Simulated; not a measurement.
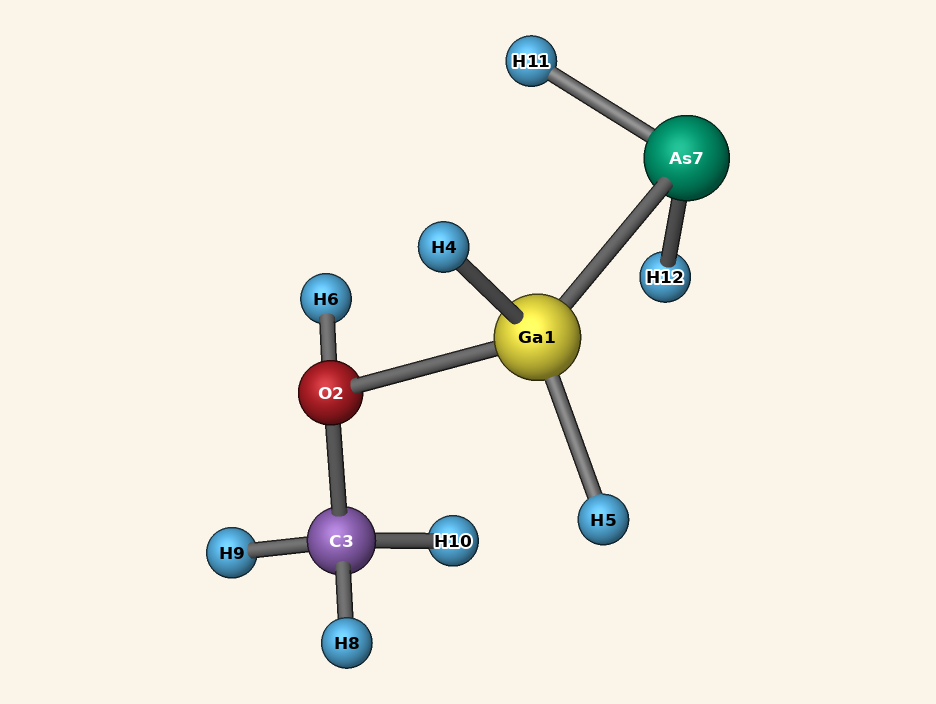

The questions are on Mulliken charges. The geometry was computed by an optimisation with PBE0-D4/def2-TZVP. Level of theory: RKS PBE0-D4/def2-TZVP.

List the Mulliken charges.

| atom | value (e) |
| --- | --- |
| Ga1 | 0.28 |
| O2 | −0.35 |
| C3 | −0.23 |
| H4 | −0.10 |
| H5 | −0.11 |
| H6 | 0.33 |
| As7 | −0.34 |
| H8 | 0.16 |
| H9 | 0.14 |
| H10 | 0.14 |
| H11 | 0.04 |
| H12 | 0.04 |

Mulliken values depend strongly on the basis set and can even reverse the polarity of a bond.

Cost: a run of the PBE0-D4/def2-TZVP calculation behind this (12 atoms in its input) took 79 s (wall time) on 8 threads of Arm Neoverse V2. The host was shared with other jobs. The program was a development build.
